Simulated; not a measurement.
Consider Fe(111).

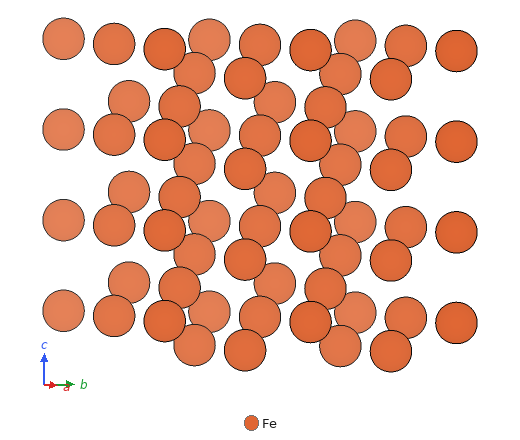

The structure (iron orange). 2×2×1 cells are drawn. Some periodic images of atoms are drawn too.

The cell holds 11 atoms: 11 Fe. Cell: a = 4.059 Å, b = 4.059 Å, c = 26.285 Å, α = 90.0°, β = 90.0°, γ = 60.0°. Vacuum lies along c.

```xyz
11
Lattice="4.0588 0.0000 0.0000 2.0294 3.5150 0.0000 0.0000 0.0000 26.2850" Properties=species:S:1:pos:R:3
Fe    4.0588    2.3433    9.0000
Fe    0.0000    0.0000    9.8285
Fe    2.0294    1.1717   10.6570
Fe    4.0588    2.3433   11.4855
Fe    0.0000    0.0000   12.3140
Fe    2.0294    1.1717   13.1425
Fe    4.0588    2.3433   13.9710
Fe    0.0000    0.0000   14.7995
Fe    2.0294    1.1717   15.6280
Fe    4.0588    2.3433   16.4565
Fe    0.0000    0.0000   17.2850
```

Computed with an electronic-structure code: plane-wave DFT, PBE, built-in PAW. Settings: metal Fe, face 111, setting PBE, built-in PAW (420 eV), starting moments 2.5 2.5 2.5 2.5 2.5 2.5 2.5 2.5 2.5 2.5 2.5 μB.

Running mean over 0.8285 Å of the planar mean; the ramp of the sawtooth is left out.

Q: What does the calculation give for the electron's electrostatic potential energy less the Fermi level against z?

In the vacuum the potential turns flat, and its height over the Fermi level, 3.87 eV, is the work function of the face beside that plateau.

Electron's electrostatic potential energy less the Fermi level against z:

| z (Å) | electron's electrostatic potential energy less the Fermi level (eV) |
| --- | --- |
| 4 | 3.87 |
| 5 | 3.87 |
| 6 | 3.85 |
| 7 | 3.67 |
| 8 | 1.65 |
| 9 | -7.05 |
| 10 | -9.45 |
| 11 | -9.48 |
| 12 | -9.43 |
| 13 | -9.41 |
| 14 | -9.42 |
| 15 | -9.47 |
| 16 | -9.47 |
| 17 | -8.60 |
| 18 | -0.454 |
| 19 | 3.49 |
| 20 | 3.83 |
| 21 | 3.87 |
| 22 | 3.87 |
| 23 | 3.87 |

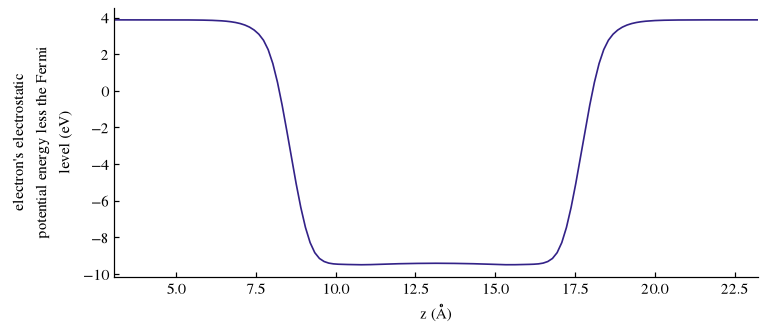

Electron's electrostatic potential energy less the Fermi level against z.

Measured cost of this study's runs, whether or not they are used above (Fe, 11 atoms, k-mesh 12×12×1), all on 4 threads of Arm Neoverse N1, shared host:

| run | level | cutoff | wall time |
| --- | --- | --- | --- |
| SCF | PBE, spin-polarised | 420 eV | 5 min |
| SCF | LDA, spin-polarised | 420 eV | 6 min |
| SCF | PBEsol, spin-polarised | 420 eV | 4.8 min |
| SCF | RPBE, spin-polarised | 420 eV | 5.1 min |
| SCF | r2SCAN, spin-polarised | 500 eV | 14 min |
| SCF | PBE, spin-polarised | 1320 eV | 22 min |
| SCF | PBE, spin-polarised | 1224.5 eV | 16 min |
| SCF | LDA, spin-polarised | 1224.5 eV | 16 min |
| relaxation of atoms | PBE, spin-polarised | 420 eV | 13 min |

[Logs are printed without paths, hosts, clocks, repeated set-up lines and the standing remarks that a program may print on its own settings, such as how far it seeks lower states.]

[Hosts, paths, dates, database ids (printed as entryN), source tags and the programs' standing remarks are cut or masked in the printed files.]

[Maps of the electrostatic potential energy from the program leave out the sawtooth potential of an applied field or a dipole correction, so their vacuum need not be flat; planar profiles and work functions include it.]
